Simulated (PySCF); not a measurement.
Molecule: CH₈B₂OSi, SMILES BOBC[SiH3].

```xyz
13

B      2.4860     0.8242     0.5014
O      1.5188    -0.0375     0.4871
B      0.5222    -0.8758     0.4310
C     -0.5546    -0.7782    -0.7234
Si    -1.9999     0.3438    -0.1967
H      3.5083     0.5642    -0.0308
H      2.3393     1.8579     1.0547
H      0.4184    -1.6874     1.2852
H     -0.1268    -0.3591    -1.6349
H     -0.9606    -1.7565    -0.9768
H     -1.5263     1.7088     0.0503
H     -2.9893     0.3707    -1.2806
H     -2.6400    -0.1745     1.0157
```

Vertical TDDFT excitations, PBE0/def2-SVPD in PySCF 2.14.0, at a GFN2-xTB geometry (no frequency check), gas phase.

**Where does it absorb, and how strongly?**

The lowest singlet lies at 6.07 eV (204 nm, f = 0.003); the brightest of the first 8 is S4 at 7.15 eV (173 nm), f = 0.356, mainly HOMO−1 → LUMO+1 (67 %). No singlet lies below 3.1 eV (beyond 400 nm), so at this level no vertical transition falls in the visible.


```csv
state,E (eV),λ (nm),f,main character
S1,6.07,204,0.003,HOMO−1 → LUMO (50 %)
S2,6.39,194,0.033,HOMO → LUMO+1 (67 %)
S3,6.94,179,0.057,HOMO → LUMO (45 %)
S4,7.15,173,0.356,HOMO−1 → LUMO+1 (67 %)
S5,7.71,161,0.027,HOMO → LUMO+2 (95 %)
S6,7.90,157,0.019,HOMO−2 → LUMO+1 (57 %)
S7,7.95,156,0.025,HOMO−3 → LUMO+1 (55 %)
S8,7.98,155,0.018,HOMO−1 → LUMO+2 (85 %)
```

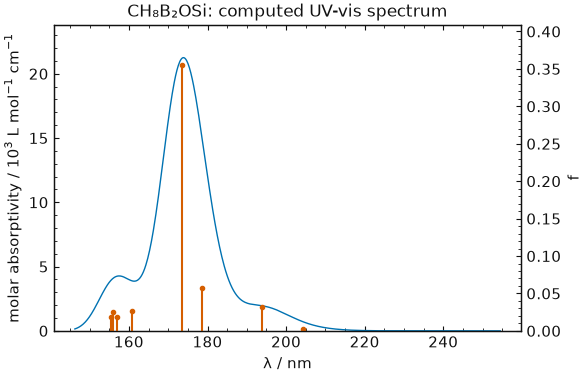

The lowest 8 singlet states are shown; each is broadened by a Gaussian of 1/e half-width 0.30 eV. Sticks give oscillator strengths (right axis).

Caveats: the tight-binding geometry is rougher than a DFT one and adds to the error; one conformer of a flexible molecule; core orbitals are frozen in the response.

The TDDFT PBE0/def2-SVPD run behind this (13 atoms in its input) needed 27 s (wall time) on one thread of Arm Neoverse N1, with a peak memory of 0.7 GiB. The host was shared with other jobs.
